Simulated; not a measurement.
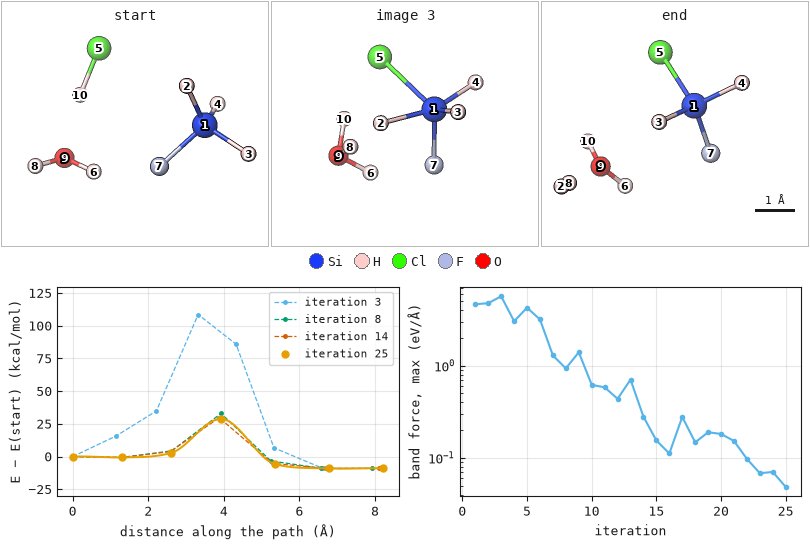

A search for the minimum-energy path of SiH6OClF by the nudged elastic band. Images are numbered from 0 (start) to 6 (end). The plot follows the band through its iterations. A ball-and-stick model, seen at a tilt.

Level of theory: RKS PBE0-D4/def2-SVP. Set-up: 5 movable images; climbing image.

How did the profile develop, and is the result final?

Answer. The run is converged, with reservations. The band converged in 25 iterations. The largest component of the band force went from 4.6 to 0.048 eV/Å. The climbing image converged on the top of the path. The largest force component is 0.69 eV/Å at the start and 0.70 eV/Å at the end; unless such forces sit on atoms held in place, that end is no minimum, and the barrier measured from it can be far off. The first iteration put the highest image at 209.5 kcal/mol. Forward barrier 28.8 kcal/mol, backward barrier 37.8 kcal/mol, with image 3 at the top; the reaction energy is −9.0 kcal/mol. Image 5 lies below both ends, at −9.1 kcal/mol, so an end isn't at the bottom of its valley.

Cost: the run behind this (10 atoms in its input) took 3 min (wall time) on 4 threads of Arm Neoverse V1. The command was `dft run in.yaml --threads 4 --pin off --events-out ev --progress --plain --max-ram 9574MiB`. The host was shared with other jobs. The program was a development build.
